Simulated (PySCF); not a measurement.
**C4H7NSi (SMILES CC#C/C=N\[SiH3]): density, localisation and related maps**

```xyz
13

C     2.7846   -0.3349    0.1964
C     1.5054    0.2647   -0.0928
C     0.4463    0.7819   -0.3448
C    -0.8194    1.3503   -0.6201
N    -1.9437    0.8289   -0.4035
Si   -2.4819   -0.6622    0.2507
H     2.7062   -1.4209    0.1563
H     3.1091   -0.0423    1.1950
H     3.5281   -0.0006   -0.5269
H    -0.7877    2.3487   -1.0672
H    -3.2532   -1.2411   -0.8483
H    -3.3230   -0.2454    1.3717
H    -1.4751   -1.6264    0.7160
```

Geometry: GFN2-xTB.

Theory: PBE0/def2-SVPD, SCF density, gas phase (PySCF).

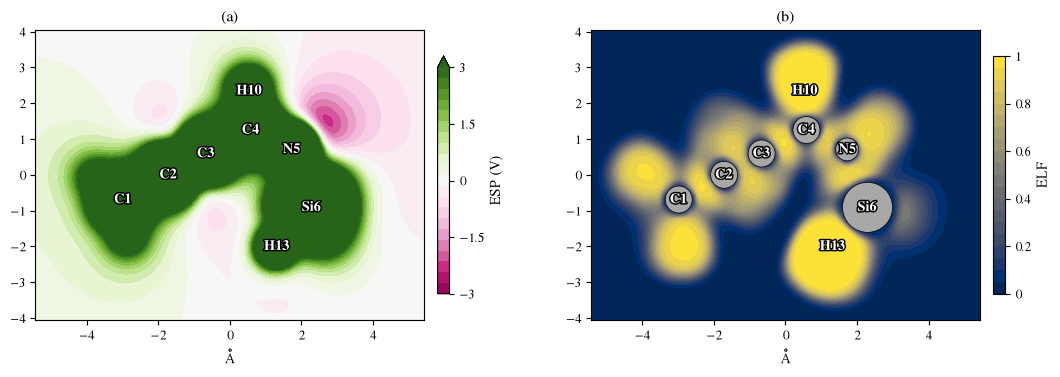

Figure 1. (a) electrostatic potential; (b) electron localisation function on the plane of atoms C4, N5 and Si6. Grey discs cover the atomic cores in the ELF map.

### What do the fields say about this system?

- The section cuts through C, N, Si and H sites.
- C–C (1.21 Å): the ELF peaks at about 0.85 between the atoms (a short, multiple covalent bond).
- C–N (1.26 Å): the ELF peaks at about 0.90 between the atoms (a short, multiple covalent bond).
- Si–N (1.71 Å): the ELF peaks at about 0.90 between the atoms, as expected for a shared but strongly polarised pair.
- C–H (1.09 Å): the ELF climbs to about 1 towards the hydrogen, as it does in any bond to H; a covalent bond by its length.
- Si–H (1.47 Å): the ELF climbs to about 1 towards the hydrogen.
- The ELF also peaks beside N5, away from the bonds: lone-pair regions.
- In this plane, outside the dense part of the molecule, the potential is most negative (−2.2 V) near N5.

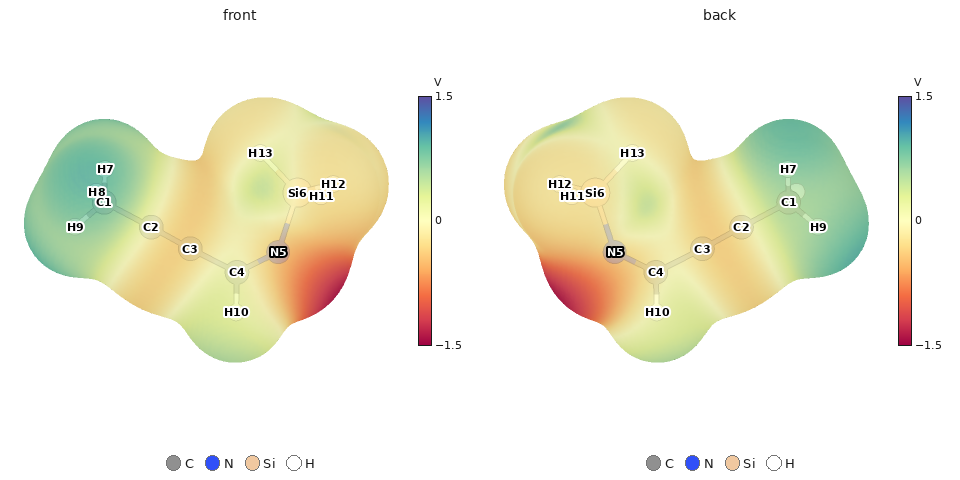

Figure 2. The electrostatic potential painted on the density surface at 0.001 e/bohr³, seen from the front and from behind; red is negative and blue positive.

### Which sites attract a positive test charge, and which a negative one?

A positive charge is drawn to the negative regions and a negative charge to the positive ones. The most negative region (about −1.3 V) lies over N5, the most positive (about +0.9 V) over H7, H8 and H9. N5 is a likely acceptor of a hydrogen bond.

### How polar is the molecule by this calculation?

Its dipole moment is 3.14 D.

The TDDFT PBE0/def2-SVPD run behind this (13 atoms in its input) took 26 s of wall time on one thread of Arm Neoverse V2, with a peak memory of 0.72 GiB. The host was shared with other jobs, which can slow a run.
